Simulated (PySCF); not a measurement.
**Geometry relaxation, with input and output: C$_{3}$H$_{9}$Ga (charge +1) (part 1 of 4)**

System: C$_{3}$H$_{9}$Ga, charge +1, multiplicity 2.
Method: HF/3-21G, UHF (PySCF 2.14.0).

The atoms were displaced at random from an optimised geometry. The geometry is that of the parent species in another charge or spin state.

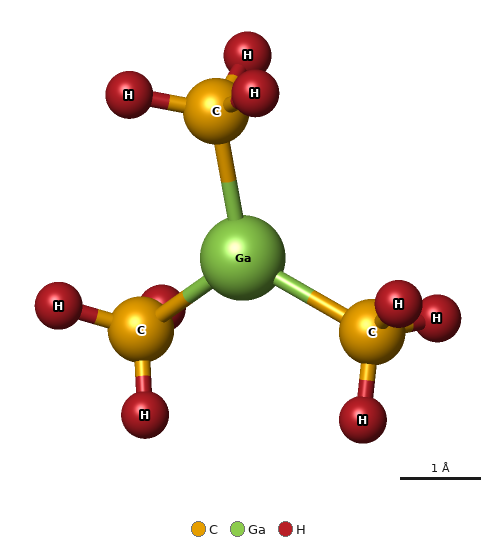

The input geometry (ball-and-stick view, seen at a tilt). Sticks mark near contacts.

## Input (input.py)
```python
import numpy
from pyscf import gto, scf, symm
from pyscf.hessian import thermo
from pyscf.geomopt.geometric_solver import kernel as optimise

mol = gto.M(
    atom='start.xyz',
    max_memory=1860,
    verbose=3,
    charge=1,
    spin=1,
    basis='3-21g',
)

myscf = scf.UHF(mol)
myscf.conv_tol = 1e-10
myscf = myscf.newton()
converged, mol_eq = optimise(myscf, maxsteps=80)
print('converged:', converged)
print(mol_eq.tostring())

myscf.reset(mol_eq)
mol = mol_eq
myscf.kernel()
e_final = myscf.e_tot
print('E = %.10f Eh' % e_final)
hess = myscf.Hessian().kernel()
modes = thermo.harmonic_analysis(mol, hess)
print('frequencies (1/cm)', numpy.round(modes['freq_wavenumber'], 1))
symm.geom.TOLERANCE = 1e-3  # for the symmetry number
th = thermo.thermo(myscf, modes['freq_au'], 298.15, 101325)
thermo.dump_thermo(mol, th)
```

## File start.xyz
```
13
C3H9Ga
C     -0.390327     1.640943    -0.963506
Ga     0.015523    -0.018602    -0.024463
C      1.391802    -0.014315     1.444238
C     -0.988587    -1.653745    -0.414916
H      0.520660     2.271767    -1.106893
H     -1.123635     2.226083    -0.421177
H     -0.807880     1.435939    -1.996874
H      2.221044     0.657847     1.191534
H      1.811439    -1.007691     1.526135
H      0.929591     0.289927     2.315930
H     -1.320403    -1.670898    -1.447006
H     -1.879605    -1.724522     0.203209
H     -0.418164    -2.579082    -0.211348
```

Run on 1 thread of Arm Neoverse V1, 112 GiB of memory available, shared host.

Launched with:
```bash
OMP_NUM_THREADS=1 python input.py
```

## The program's output
```
[file] SyntaxWarning: invalid escape sequence '\W'
  S = {(paw_set(r)[0], bool(re.search(r"spin_orbit\W+true|paw_fr", str((r.get("files") or {}).get("input") or "")) or re.search("(?i)spin.orbit\W+(value\W+)?(true|yes)|value\W+spin-orbit", json.dumps(r.get("inputs"), default=str)))) for r in records}

#|     Arguments passed to driver run_optimizer():      |#
customengine              <pyscf.geomopt.geometric_solver.PySCFEngine object>
maxiter                   80
----------------------------------------------------------
Custom engine selected.
Bonds will be generated from interatomic distances less than 1.20 times sum of covalent radii
39 internal coordinates being used (instead of 39 Cartesians)
Internal coordinate system (atoms numbered from 1):
Distance 1-2
Distance 1-5
Distance 1-6
Distance 1-7
Distance 2-3
Distance 2-4
Distance 3-8
Distance 3-9
Distance 3-10
Distance 4-11
Distance 4-12
Distance 4-13
Angle 2-1-5
Angle 2-1-6
Angle 2-1-7
Angle 5-1-6
Angle 5-1-7
Angle 6-1-7
Angle 1-2-4
Angle 3-2-4
Angle 2-3-8
Angle 2-3-9
Angle 2-3-10
Angle 8-3-9
Angle 8-3-10
Angle 9-3-10
Angle 2-4-11
Angle 2-4-12
Angle 2-4-13
Angle 11-4-12
Angle 11-4-13
Angle 12-4-13
Out-of-Plane 2-1-3-4
Dihedral 5-1-2-3
Dihedral 5-1-2-4
Dihedral 6-1-2-3
Dihedral 6-1-2-4
Dihedral 7-1-2-3
Dihedral 7-1-2-4
Dihedral 1-2-3-8
Dihedral 1-2-3-9
Dihedral 1-2-3-10
Dihedral 4-2-3-8
Dihedral 4-2-3-9
Dihedral 4-2-3-10
Dihedral 1-2-4-11
Dihedral 1-2-4-12
Dihedral 1-2-4-13
Dihedral 3-2-4-11
Dihedral 3-2-4-12
Dihedral 3-2-4-13
Translation-X 1-13
Translation-Y 1-13
Translation-Z 1-13
Rotation-A 1-13
Rotation-B 1-13
Rotation-C 1-13
<class 'geometric.internal.Distance'> : 12
<class 'geometric.internal.Angle'> : 20
<class 'geometric.internal.OutOfPlane'> : 1
<class 'geometric.internal.Dihedral'> : 18
<class 'geometric.internal.TranslationX'> : 1
<class 'geometric.internal.TranslationY'> : 1
<class 'geometric.internal.TranslationZ'> : 1
<class 'geometric.internal.RotationA'> : 1
<class 'geometric.internal.RotationB'> : 1
<class 'geometric.internal.RotationC'> : 1
> ===== Optimization Info: ====
> Job type: Energy minimization
> Maximum number of optimization cycles: 80
> Initial / maximum trust radius (Angstrom): 0.100 / 0.300
> Convergence Criteria:
> Will converge when all 5 criteria are reached:
>  |Delta-E| < 1.00e-06
>  RMS-Grad  < 3.00e-04
>  Max-Grad  < 4.50e-04
>  RMS-Disp  < 1.20e-03
>  Max-Disp  < 1.80e-03
> === End Optimization Info ===

Geometry optimization cycle 1
Cartesian coordinates (Angstrom)
 Atom        New coordinates             dX        dY        dZ
   C  -0.390327   1.640943  -0.963506    0.000000  0.000000  0.000000
  Ga   0.015523  -0.018602  -0.024463    0.000000  0.000000  0.000000
   C   1.391802  -0.014315   1.444238    0.000000  0.000000  0.000000
   C  -0.988587  -1.653745  -0.414916    0.000000  0.000000  0.000000
   H   0.520660   2.271767  -1.106893    0.000000  0.000000  0.000000
   H  -1.123635   2.226083  -0.421177    0.000000  0.000000  0.000000
   H  -0.807880   1.435939  -1.996874    0.000000  0.000000  0.000000
   H   2.221044   0.657847   1.191534    0.000000  0.000000  0.000000
   H   1.811439  -1.007691   1.526135    0.000000  0.000000  0.000000
   H   0.929591   0.289927   2.315930    0.000000  0.000000  0.000000
   H  -1.320403  -1.670898  -1.447006    0.000000  0.000000  0.000000
   H  -1.879605  -1.724522   0.203209    0.000000  0.000000 -0.000000
   H  -0.418164  -2.579082  -0.211348    0.000000  0.000000  0.000000

WARN: Mole.unit (angstrom) is changed to Bohr

WARN: HOMO -0.297913139537338 >= LUMO -0.297913139537338

converged SCF energy = -2031.73611059783  <S^2> = 0.76715165  2S+1 = 2.0170787
--------------- SecondOrderUHF_Scanner gradients ---------------
         x                y                z
0 C    -0.0230532285    -0.0263559465     0.0219376870
1 Ga     0.0528787354     0.0060034673     0.0541735168
2 C    -0.0912206030     0.0059468514    -0.0217778158
3 C    -0.0125143891     0.0306200535    -0.0203970503
4 H     0.0197588919     0.0078460025    -0.0018568195
5 H     0.0002318828    -0.0011313602    -0.0013271455
6 H    -0.0109138858     0.0037293975    -0.0278242500
7 H     0.0160268137    -0.0024355492     0.0107592708
8 H     0.0132684333     0.0087685180     0.0087483463
9 H     0.0327342794    -0.0132172206    -0.0291536537
10 H    -0.0052971239    -0.0058037221     0.0027490649
11 H     0.0002961758    -0.0036772575    -0.0020083290
12 H     0.0078040179    -0.0102932341     0.0059771780
----------------------------------------------
cycle 1: E = -2031.7361106  dE = -2031.74  norm(grad) = 0.149248
Step    0 : Gradient = 4.139e-02/9.397e-02 (rms/max) Energy = -2031.7361105978
Hessian Eigenvalues: 2.30000e-02 2.30000e-02 2.30000e-02 ... 3.55595e-01 3.58161e-01 4.24027e-01

Geometry optimization cycle 2
Cartesian coordinates (Angstrom)
 Atom        New coordinates             dX        dY        dZ
   C  -0.330745   1.676665  -0.924769    0.059582  0.035722  0.038737
  Ga  -0.051424  -0.070616  -0.083666   -0.066947 -0.052014 -0.059203
   C   1.392297   0.033415   1.416253    0.000495  0.047730 -0.027985
   C  -1.014130  -1.746356  -0.411942   -0.025543 -0.092611  0.002974
   H   0.586997   2.264028  -1.031596    0.066337 -0.007739  0.075297
   H  -1.040423   2.273634  -0.361422    0.083212  0.047551  0.059755
   H  -0.734317   1.517667  -1.936858    0.073563  0.081728  0.060016
   H   2.157772   0.731426   1.082045   -0.063272  0.073579 -0.109489
   H   1.801179  -0.967317   1.492474   -0.010260  0.040374 -0.033661
   H   0.869887   0.368333   2.289037   -0.059704  0.078406 -0.026893
   H  -1.342199  -1.767031  -1.446120   -0.021796 -0.096133  0.000886
   H  -1.897320  -1.810660   0.220010   -0.017715 -0.086138  0.016801
   H  -0.436117  -2.649536  -0.208583   -0.017953 -0.070454  0.002765
converged SCF energy = -2031.75752064498  <S^2> = 0.76572709  2S+1 = 2.0156657
--------------- SecondOrderUHF_Scanner gradients ---------------
         x                y                z
0 C    -0.0145404495    -0.0139400295     0.0048337566
1 Ga     0.0385356319     0.0057658741     0.0372211977
2 C    -0.0534536558    -0.0027999824    -0.0286409644
3 C    -0.0085480110     0.0116567746    -0.0144650226
4 H     0.0069522034     0.0029514057    -0.0009321180
5 H     0.0006355068     0.0008159304    -0.0006934125
6 H    -0.0025408381     0.0038037852    -0.0101148292
7 H     0.0103749431    -0.0010006702     0.0046981299
8 H     0.0103280619     0.0039653072     0.0052329419
9 H     0.0119222908    -0.0025563400    -0.0025497173
10 H    -0.0019598727    -0.0021841081     0.0010623647
11 H     0.0003232100    -0.0026104467     0.0006295013
12 H     0.0019709793    -0.0038675001     0.0037181717
----------------------------------------------
cycle 2: E = -2031.75752064  dE = -0.02141  norm(grad) = 0.0900249
Step    1 : Displace = 9.831e-02/1.463e-01 (rms/max) Trust = 1.000e-01 (=) Grad = 2.497e-02/6.071e-02 (rms/max) E (change) = -2031.7575206450 (-2.141e-02) Quality = 1.077
Hessian Eigenvalues: 2.29997e-02 2.30000e-02 2.30002e-02 ... 3.55624e-01 3.58627e-01 4.66200e-01

Geometry optimization cycle 3
Cartesian coordinates (Angstrom)
 Atom        New coordinates             dX        dY        dZ
   C  -0.239471   1.703713  -0.853351    0.091275  0.027047  0.071417
  Ga  -0.167827  -0.134132  -0.178347   -0.116403 -0.063516 -0.094681
   C   1.390479   0.121639   1.371510   -0.001819  0.088224 -0.044743
   C  -1.043763  -1.851587  -0.404278   -0.029633 -0.105230  0.007664
   H   0.713832   2.207407  -0.896249    0.126834 -0.056621  0.135348
   H  -0.914188   2.300784  -0.247800    0.126236  0.027150  0.113622
   H  -0.639068   1.626528  -1.855108    0.095249  0.108861  0.081750
   H   2.059903   0.842748   0.937137   -0.097869  0.111322 -0.144908
   H   1.743338  -0.899283   1.419557   -0.057842  0.068034 -0.072917
   H   0.780294   0.472178   2.194560   -0.089593  0.103845 -0.094477
   H  -1.381226  -1.908699  -1.434909   -0.039028 -0.141668  0.011212
   H  -1.916489  -1.914197   0.240288   -0.019169 -0.103537  0.020277
   H  -0.424354  -2.713447  -0.198147    0.011763 -0.063911  0.010436
converged SCF energy = -2031.77139013904  <S^2> = 0.76361053  2S+1 = 2.0135645
--------------- SecondOrderUHF_Scanner gradients ---------------
         x                y                z
0 C    -0.0013366157     0.0029954884    -0.0046459316
1 Ga     0.0134810038    -0.0039892972     0.0145530278
2 C    -0.0118866038     0.0011713605    -0.0129075944
3 C    -0.0019302914     0.0010991431    -0.0051382140
4 H    -0.0017827957    -0.0006369871     0.0005730458
5 H     0.0005341169    -0.0002387955     0.0009393760
6 H     0.0021537533    -0.0023486490     0.0035247868
7 H     0.0004647173    -0.0003802083    -0.0003071192
8 H     0.0016966415    -0.0003088419    -0.0001241844
9 H    -0.0007095086     0.0009259022     0.0018990488
10 H     0.0002941097     0.0006627171     0.0002231614
11 H     0.0003031912     0.0000216557     0.0008265296
12 H    -0.0012817185     0.0010265121     0.0005840674
----------------------------------------------
cycle 3: E = -2031.77139014  dE = -0.0138695  norm(grad) = 0.0286864
Step    2 : Displace = 1.465e-01/2.075e-01 (rms/max) Trust = 1.414e-01 (+) Grad = 7.956e-03/2.023e-02 (rms/max) E (change) = -2031.7713901390 (-1.387e-02) Quality = 1.037
Hessian Eigenvalues: 2.29879e-02 2.30000e-02 2.30002e-02 ... 3.55632e-01 3.58807e-01 4.72625e-01

Geometry optimization cycle 4
Cartesian coordinates (Angstrom)
 Atom        New coordinates             dX        dY        dZ
   C  -0.254104   1.739083  -0.884944   -0.014633  0.035371 -0.031592
  Ga  -0.209312  -0.107296  -0.227728   -0.041485  0.026836 -0.049382
   C   1.409889   0.094481   1.398411    0.019410 -0.027158  0.026900
   C  -1.029851  -1.859118  -0.385983    0.013913 -0.007532  0.018295
   H   0.707984   2.226173  -0.926967   -0.005848  0.018766 -0.030718
   H  -0.916498   2.340341  -0.269950   -0.002310  0.039557 -0.022150
   H  -0.667811   1.698477  -1.887121   -0.028743  0.071950 -0.032013
   H   2.087294   0.810357   0.975775    0.027392 -0.032391  0.038638
   H   1.703412  -0.944021   1.411882   -0.039926 -0.044738 -0.007675
   H   0.776320   0.440441   2.206260   -0.003974 -0.031738  0.011700
   H  -1.378254  -1.960497  -1.410414    0.002972 -0.051798  0.024495
   H  -1.894276  -1.933240   0.267379    0.022213 -0.019043  0.027091
   H  -0.373334  -2.691530  -0.171737    0.051019  0.021917  0.026411
converged SCF energy = -2031.774678396  <S^2> = 0.7610176  2S+1 = 2.0109874
--------------- SecondOrderUHF_Scanner gradients ---------------
         x                y                z
0 C     0.0015834465     0.0053300897    -0.0023027477
1 Ga     0.0067362241    -0.0068322839     0.0089782198
2 C     0.0000834316     0.0032328499    -0.0077723486
3 C    -0.0015129545     0.0002328122    -0.0020801822
4 H    -0.0019356330    -0.0004858859     0.0002635763
5 H    -0.0000663324    -0.0005224358     0.0000993838
6 H     0.0003428409    -0.0015516114     0.0012203505
7 H    -0.0016204701    -0.0008697051     0.0007326705
8 H    -0.0008777779    -0.0008413583    -0.0006041693
9 H    -0.0020411989     0.0009125487     0.0019388760
10 H     0.0002234637     0.0003249414    -0.0000619168
11 H    -0.0001260977     0.0004353940     0.0000142789
12 H    -0.0007889424     0.0006346446    -0.0004259913
----------------------------------------------
cycle 4: E = -2031.7746784  dE = -0.00328826  norm(grad) = 0.0176315
Step    3 : Displace = 5.326e-02/8.436e-02 (rms/max) Trust = 2.000e-01 (+) Grad = 4.890e-03/1.314e-02 (rms/max) E (change) = -2031.7746783960 (-3.288e-03) Quality = 1.496
Hessian Eigenvalues: 2.26254e-02 2.30000e-02 2.30032e-02 ... 3.55688e-01 3.58638e-01 4.69176e-01

Geometry optimization cycle 5
Cartesian coordinates (Angstrom)
 Atom        New coordinates             dX        dY        dZ
   C  -0.288275   1.784884  -0.936999   -0.034172  0.045801 -0.052055
  Ga  -0.267309  -0.051054  -0.300183   -0.057997  0.056242 -0.072454
   C   1.411960   0.031100   1.428996    0.002072 -0.063381  0.030585
   C  -0.996337  -1.848259  -0.356865    0.033514  0.010859  0.029118
   H   0.689586   2.246259  -0.978892   -0.018398  0.020086 -0.051925
   H  -0.927475   2.398631  -0.308595   -0.010977  0.058290 -0.038646
   H  -0.710580   1.790160  -1.937086   -0.042769  0.091682 -0.049966
   H   2.113456   0.738379   1.025791    0.026162 -0.071977  0.050016
   H   1.652877  -1.017904   1.404861   -0.050535 -0.073883 -0.007021
   H   0.767673   0.374733   2.225283   -0.008647 -0.065708  0.019023
   H  -1.359459  -2.021005  -1.367198    0.018796 -0.060508  0.043215
   H  -1.841016  -1.943394   0.318251    0.053260 -0.010155  0.050872
   H  -0.283643  -2.628879  -0.122500    0.089691  0.062651  0.049237
converged SCF energy = -2031.77684984855  <S^2> = 0.75894785  2S+1 = 2.0089279
--------------- SecondOrderUHF_Scanner gradients ---------------
         x                y                z
0 C     0.0009464372     0.0004860115    -0.0007437830
1 Ga     0.0014808404    -0.0019542957     0.0018931890
2 C     0.0039564857     0.0009897072    -0.0010999202
3 C    -0.0008584001     0.0000803293     0.0008059994
4 H    -0.0004752957    -0.0002036604    -0.0000358566
5 H    -0.0007297221    -0.0003295798    -0.0001550920
6 H    -0.0001186840    -0.0001687440     0.0007037317
7 H    -0.0008269357     0.0005032391     0.0003527175
8 H    -0.0018717423    -0.0004146822    -0.0006842508
9 H    -0.0013408160     0.0003893607     0.0005259366
10 H     0.0002681955     0.0004120029    -0.0005282142
11 H    -0.0001712662     0.0003115231    -0.0004477077
12 H    -0.0002590966    -0.0001012117    -0.0005867497
----------------------------------------------
cycle 5: E = -2031.77684985  dE = -0.00217145  norm(grad) = 0.00637882
Step    4 : Displace = 8.444e-02/1.161e-01 (rms/max) Trust = 2.828e-01 (+) Grad = 1.769e-03/4.224e-03 (rms/max) E (change) = -2031.7768498485 (-2.171e-03) Quality = 1.250
Hessian Eigenvalues: 2.18064e-02 2.30003e-02 2.30096e-02 ... 3.55726e-01 3.58687e-01 4.67069e-01

Geometry optimization cycle 6
Cartesian coordinates (Angstrom)
 Atom        New coordinates             dX        dY        dZ
   C  -0.301729   1.810092  -0.958598   -0.013453  0.025207 -0.021599
  Ga  -0.297963  -0.028279  -0.336427   -0.030653  0.022775 -0.036244
   C   1.397908  -0.000088   1.433663   -0.014052 -0.031188  0.004667
   C  -0.979965  -1.845351  -0.345322    0.016372  0.002908  0.011543
   H   0.684895   2.255114  -0.998658   -0.004691  0.008854 -0.019766
   H  -0.923135   2.432632  -0.321266    0.004340  0.034002 -0.012670
   H  -0.724753   1.838127  -1.959059   -0.014173  0.047968 -0.021973
   H   2.109596   0.701200   1.036744   -0.003859 -0.037180  0.010954
   H   1.638429  -1.048320   1.406584   -0.014448 -0.030416  0.001723
   H   0.759162   0.344454   2.231467   -0.008511 -0.030279  0.006185
   H  -1.353986  -2.060576  -1.342974    0.005473 -0.039570  0.024224
   H  -1.809082  -1.950672   0.347597    0.031934 -0.007277  0.029346
   H  -0.237921  -2.594683  -0.098888    0.045722  0.034196  0.023611
converged SCF energy = -2031.7772325854  <S^2> = 0.75848101  2S+1 = 2.0084631
```

The PySCF run behind this (13 atoms in its input) needed 1.8 min on one thread of Arm Neoverse V1. The machine was shared with other jobs.
